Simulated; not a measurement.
Ge₂H: single-point calculation (part 2 of 2)

Ge₂H (slab, 3 atoms in the cell); DFT PBE+D3(BJ), scalar-relativistic, plane waves, PAW, PAW set soft_1, spin-polarised; cutoff 420 eV, 9×9×1 k-mesh, Gaussian smearing of 0.1 eV, collinear spins.

Geometry of the input (Å; fractional positions):
```
4.0227  0.0000  0.0000
-2.0113  3.4838  0.0000
0.0000  0.0000  17.6843
Ge 0.3333  0.6667  0.2649
Ge 0.6667  0.3333  0.2262
H  1.1111  -0.1111  0.4102
```

**Output, continued**
```
Spin contamination: 0.0307 ħ² per cell (⟨S²⟩ above its minimum at these occupations)
Per-site moments (μB) at R_I (Å): [(-0.013526878880334568, 0.9987461981909511), (0.04368127807597618, 0.9987461981909511), (0.8218306832509203, 1.237653848711447)]
Free energy (F): -8603.038678 eV
Harris-Foulkes:  -8603.038678 eV  (|F-HF|=3.49e-9)
Internal energy: -8603.037964 eV  (E = F + TS)
E sigma→0 (E₀):  -8603.038321 eV
Entropy (-TS):   -0.000714 eV (-0.238 meV/atom)
Fermi energy:    -2.176702 eV
Dipole field:    D = -0.015934 V/Å  (p = -0.021823 e·Å, saw-weighted, corrected)
Work function:   Φ+ = 4.7573 eV   Φ− = 4.4755 eV
Levels:          The Fermi level and band energies are counted from a zero that moves with the ramp; work functions are not
--- Per-component energies (eV) ---
  E_band       = -592.774470
  E_kinetic    = 194.651526
  E_local      = -16259.092350  (includes V_loc(G=0)·N_el)
  E_nonlocal   = 432.615128
  E_hartree    = 7877.142267
  E_xc         = -149.876923
  E_vxc        = -138.259050  (∫ρ·V_xc dr)
  E_paw        = -4023.110779  (= ΣΔE_a)
  E_vpaw       = -576.425363  (= ΣTr[D̂ρ^β])
  E_aug_tail   = -0.000685  (compensation charges beyond the density's cutoff)
  E_efield     = 0.000174  (sawtooth field / dipole correction)
  E_vefield    = -0.547037  (∫n·V_field dr)
  E_ewald      = 3325.000955
  E_disp       = -0.367276  (pairwise vdW)
  E_smearing   = -0.000714  (= −TS)
  E_closure    = 0.000000  (closes the sum)
  Σ components = -8603.038678   (vs F -8603.038678, Δ=0.00e0)
--- Forces (eV/Å), atoms counted from 1 ---
  atom   1  Ge    -0.06461106     0.03730321     0.16375787
  atom   2  Ge     0.01385761    -0.00800070    -0.01391089
  atom   3  H      0.05075072    -0.02930094    -0.14984063
  max |Σ_I F_I| component: 6.35e-6 eV/Å
--- Band table (eV; the first three rows and the last of 50) ---
  k-point 0 ↑: bands = ["-26.6851", "-26.6846", "-26.6356", "-26.6339", "-26.6310", "-26.5621", "-26.4481", "-26.4465", "-26.4118", "-26.4109", "-13.4962", "-6.2879", "-4.7447", "-2.6272", "-2.6243", "-1.5390", "0.6970", "1.6981", "1.7214"]
  k-point 1 ↑: bands = ["-26.6915", "-26.6895", "-26.6454", "-26.6282", "-26.6159", "-26.5545", "-26.4616", "-26.4601", "-26.4031", "-26.3982", "-13.3603", "-6.2837", "-4.9380", "-3.6801", "-2.8940", "-0.4071", "0.7080", "1.6433", "2.1667"]
  k-point 2 ↑: bands = ["-26.7009", "-26.6976", "-26.6579", "-26.6152", "-26.6009", "-26.5346", "-26.4827", "-26.4811", "-26.3940", "-26.3787", "-12.9582", "-6.8246", "-5.4517", "-3.9653", "-3.4174", "-0.2460", "0.6051", "2.2976", "2.6943"]
  k-point 24 ↓: bands = ["-26.7007", "-26.6973", "-26.6795", "-26.5962", "-26.5898", "-26.5062", "-26.4992", "-26.4781", "-26.3925", "-26.3507", "-11.5744", "-9.3429", "-4.1189", "-3.5516", "-1.3862", "-0.4756", "0.1050", "3.5402", "4.5098"]
--- Löwdin populations: 3 sites ---
  site symbol       q [e]    m [muB]
     0     Ge     13.9704    -0.0868
     1     Ge     13.9545     0.1375
     2      H      1.0025     0.9405
  spilling = 0.002503 (of n_electrons = 29.000000)
```

**File populations.tsv**
```
# site	symbol	l	j	q_up	q_dn
# orbitals = lowdin
# n_electrons = 29.000000
# spilling = 0.002503
0	Ge	0_4S	-	0.740575	0.743041
0	Ge	1_4P	-	1.204708	1.289244
0	Ge	2_3D	-	4.996513	4.996311
1	Ge	0_4S	-	0.749894	0.737144
1	Ge	1_4P	-	1.299777	1.174908
1	Ge	2_3D	-	4.996338	4.996478
2	H	0_1S	-	0.971503	0.030971
```

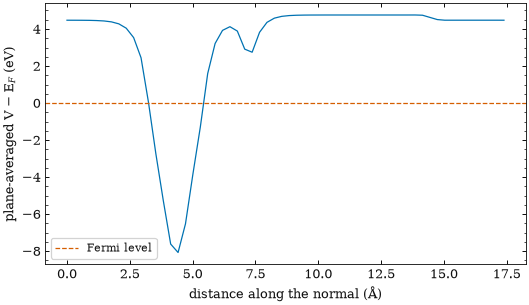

*Plane average of the electrostatic potential energy of an electron across the cell, from the Fermi level.*

The vacuum level lies 4.76 eV above the Fermi level on the upper side and 4.48 eV on the lower.

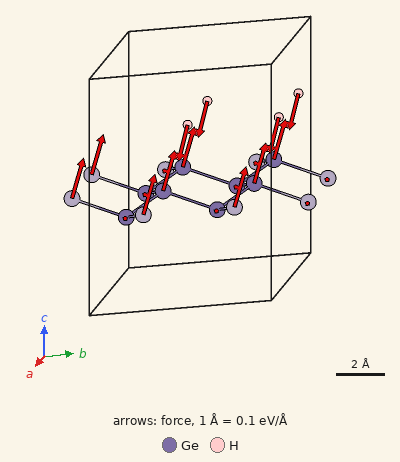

*Forces on the atoms as red arrows (ball-and-stick view of the 2 × 2 repeat of the cell, with the vacuum cut short, seen slightly off an axis; neighbours outside the cell are drawn fainter).*

The largest act on Ge1 (0.18 eV/Å); H3 (0.16 eV/Å). Atoms are counted from 1 in the order of the input and aren't labelled in the picture. The geometry is not a stationary point of this energy.

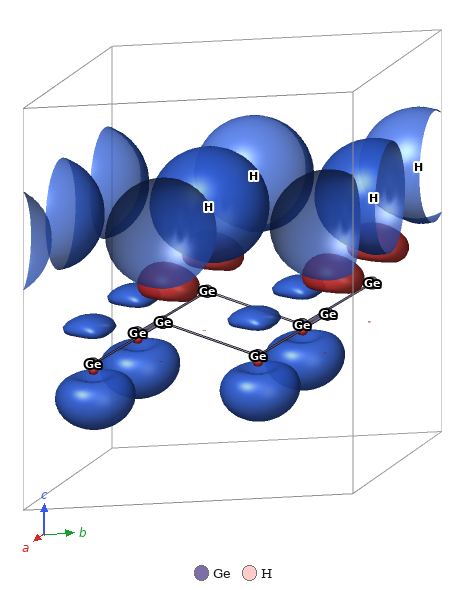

*Isosurfaces of the magnetisation density (up minus down) at +0.01 (blue) and −0.01 e/Å³ (red), seen slightly off an axis. Sticks mark near contacts.*

The largest spin moments sit on H: +0.8 μB in one cell of 3 atoms. The cell of the calculation (3 atoms) carries 1.0 μB net. In a PAW calculation such maps are meaningful between the atoms, not at the nuclei.

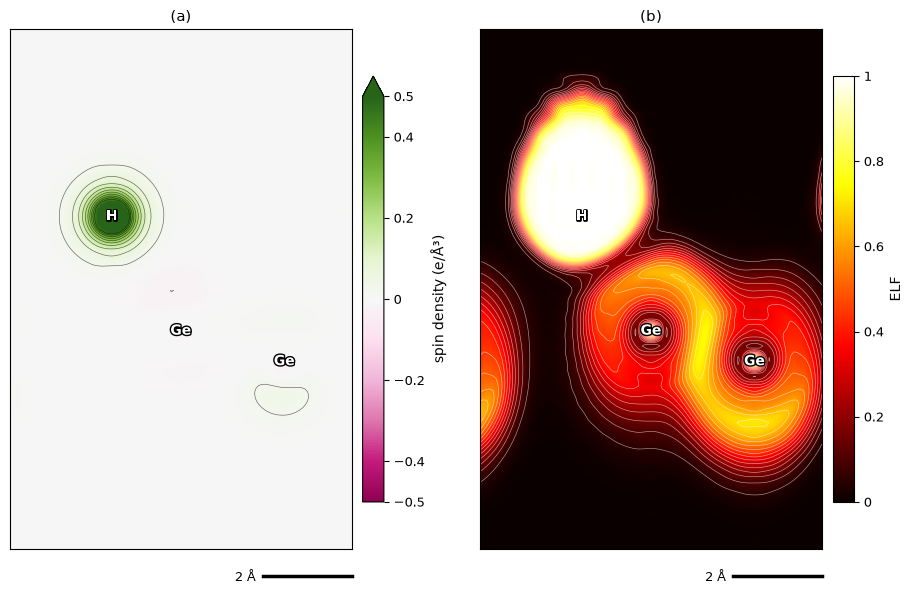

*(a) spin density; (b) electron localisation function on the (110) plane of the calculation cell, a cut from vacuum to vacuum.*

The section cuts through Ge and H sites. Ge–Ge (2.42 Å): the ELF peaks at about 0.75 between the atoms, which marks localised, shared-pair bonding. The strong features right at Ge lie inside the PAW spheres (semicore, d or f shells) and say nothing about bonding. The largest spin moments sit on H: +0.8 μB in one cell of 3 atoms. The cell of the calculation (3 atoms) carries 1.0 μB net.

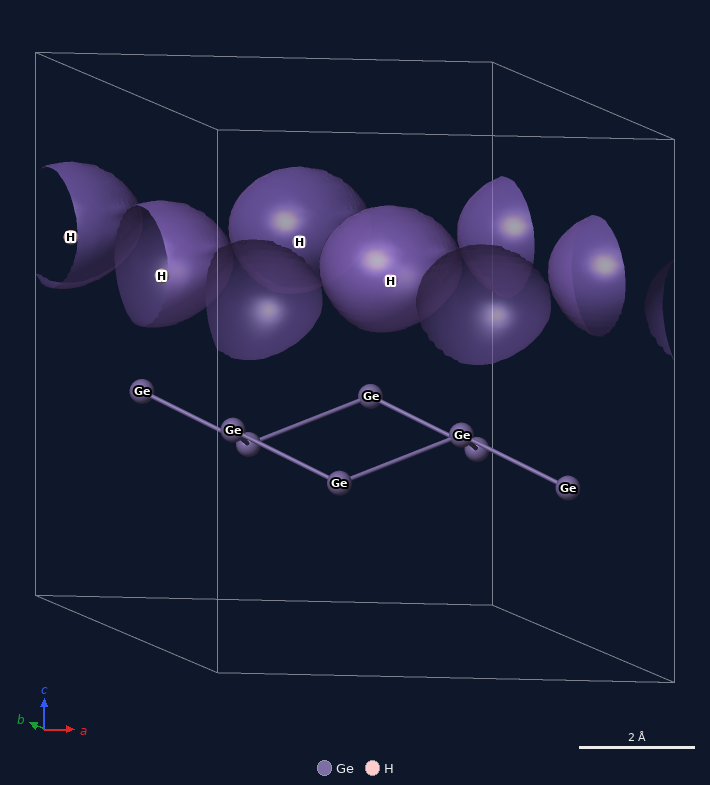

*Isosurface of the ELF at 0.85 (purple), seen slightly off an axis. Core shells and regions of very low density are left out. Sticks mark near contacts.*

Along the contacts the grid gives the following. Ge–Ge (2.42 Å): the ELF peaks at about 0.75 between the atoms (localised, shared-pair bonding).

**Results in brief**

| quantity | value |
| --- | --- |
| outcome | converged |
| electrons treated | 29 |
| free energy | −8603.0387 eV |
| vacuum level above the Fermi level, top face | 4.76 eV |
| vacuum level above the Fermi level, bottom face | 4.48 eV |
| Fermi energy | −2.177 eV |
| gap on the k-point mesh | 0.17 eV |
| net moment of the cell | 0.99 μB |
| integrated absolute moment | 1.11 μB |
| vacuum level above the Fermi level (upper face) | 4.76 eV |
| largest force (length of the vector) | 0.180 eV/Å |
| wall time | 63 s |
| peak memory | 0.53 GiB |

**Notes**

Warnings of the run: the exchange-correlation potential is rough where the density is thin.
